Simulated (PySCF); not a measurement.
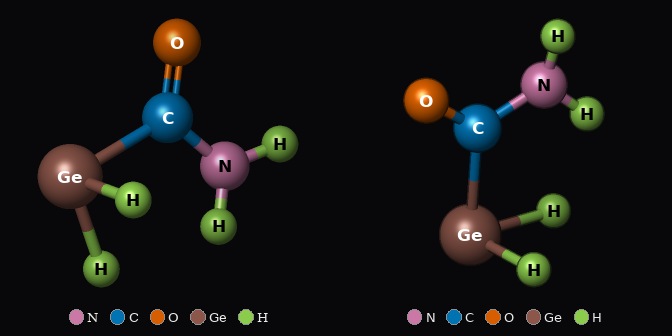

Two views of one molecule.

Charge −1, singlet. The geometry was computed by an optimisation with GFN2-xTB. No frequency run is at hand to confirm it as a minimum.

Description:

Formula CH4GeNO(-). Its SMILES string is `N[C](=O)[GeH2-]`. Among its groups: amide. The point group is C1. Coordination, clear cases only: 1 C trigonal planar; 1 Ge trigonal pyramidal.

More results for the same structure follow; atom numbers are the same in all pictures, views and colours differ.

### Geometry

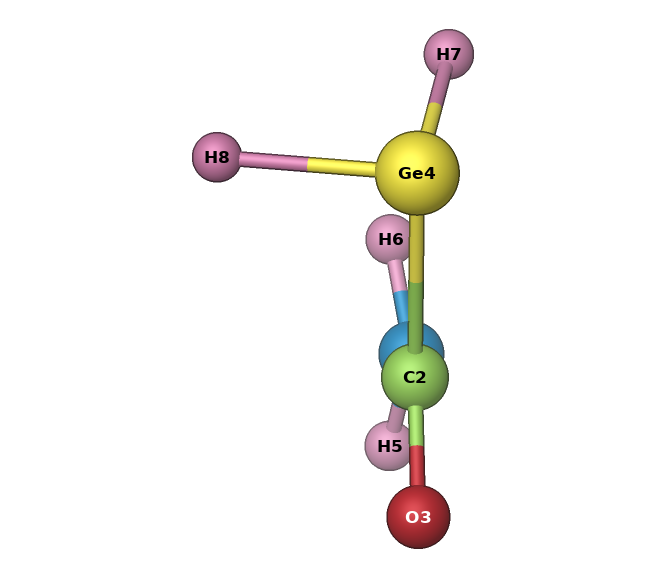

N1 lies behind C2. The molecule seen nearly along the C2–N1 bond, C2 in front. Distant atoms are faded towards the background colour. No frequency run is at hand to confirm it as a minimum.

What is the torsion angle Ge4–C2–N1–H5? The sign is positive where the front bond must turn clockwise to cover the back bond.

Answer. −169°, antiperiplanar (anti).

### Quadrupole coupling

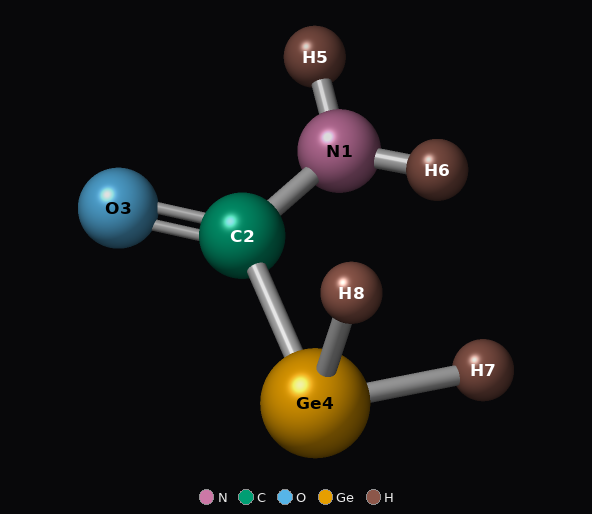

No frequency run is at hand to confirm it as a minimum. Electric field gradients from the ground-state density, PBE0/pcSseg-1 (PySCF 2.14.0), non-relativistic apart from any core potentials.

Give the largest field-gradient component, the quadrupole coupling constant and the asymmetry for 14N at N1 (Q = 20.44 mb), 17O at O3 (Q = −25.6 mb), 73Ge at Ge4 (Q = −196 mb), 2H at H5 (Q = 2.86 mb), 2H at H6 (Q = 2.86 mb), 2H at H7 (Q = 2.86 mb), 2H at H8 (Q = 2.86 mb).

| atom | V_zz (a.u.) | e²qQ/h (MHz) | η |
| --- | --- | --- | --- |
| N1 | −0.969 | −4.65 | 0.24 |
| O3 | −1.595 | 9.59 | 0.09 |
| Ge4 | −1.830 | 84.3 | 0.35 |
| H5 | 0.402 | 0.270 | 0.16 |
| H6 | 0.412 | 0.277 | 0.18 |
| H7 | 0.067 | 0.045 | 0.21 |
| H8 | 0.087 | 0.058 | 0.06 |

### NMR shielding

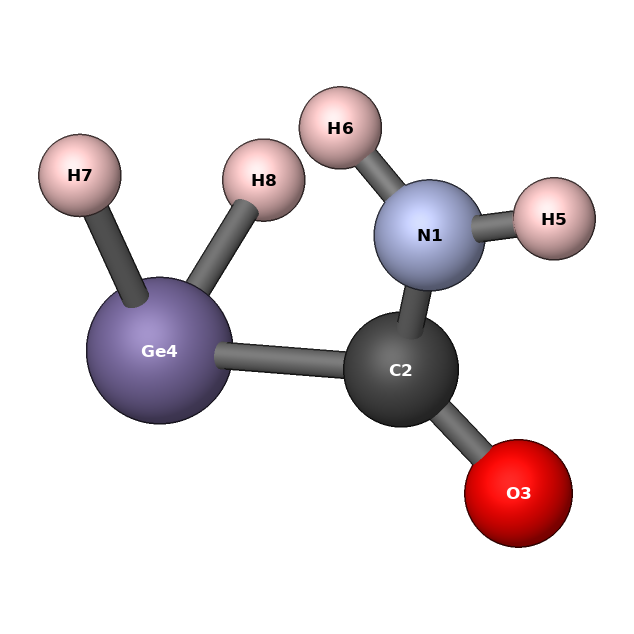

No frequency run is at hand to confirm it as a minimum. Properties computed with GIAO PBE0/pcSseg-1 NMR shielding, non-relativistic, gas phase (PySCF 2.14.0). Principal shieldings σ11 ≤ σ22 ≤ σ33, span Ω = σ33 − σ11, skew κ = 3(σiso − σ22)/Ω.

Give the shielding tensors of the N atoms.

```
atom   σ11    σ22    σ33   σiso      Ω     κ
  N1  45.8  105.1  251.9  134.3  206.1  0.42
```

Shieldings and span in ppm.

### Spin–spin coupling

No frequency run is at hand to confirm it as a minimum. Properties computed with B3LYP/pcJ-1 (pcSseg-1 on Ge) indirect spin-spin coupling, non-relativistic, gas phase (PySCF 2.14.0). Isotopes: 13C, 1H, 15N, 17O.

Give the spin–spin coupling constants of these pairs, with the number of bonds between them: N1/H6, H5/H6, H7/H8, O3/H7.

```
  pair  bonds apart  J (Hz)
N1, H6            1   −91.5
H5, H6            2    10.8
H7, H8            2   −11.0
O3, H7            3    −2.8
```

The geometry is semi-empirical. Around Ge such bond lengths and angles can be off by a tenth of an ångström or more and by several degrees, and values that hang on the shape move with them.

Run times: of two timed runs behind this (inputs of 8 atoms), the shorter needed 16 s of wall time and the longer 32 s, on one thread (processor not recorded). For example: PBE0/pcSseg-1 NMR shielding, 16 s.
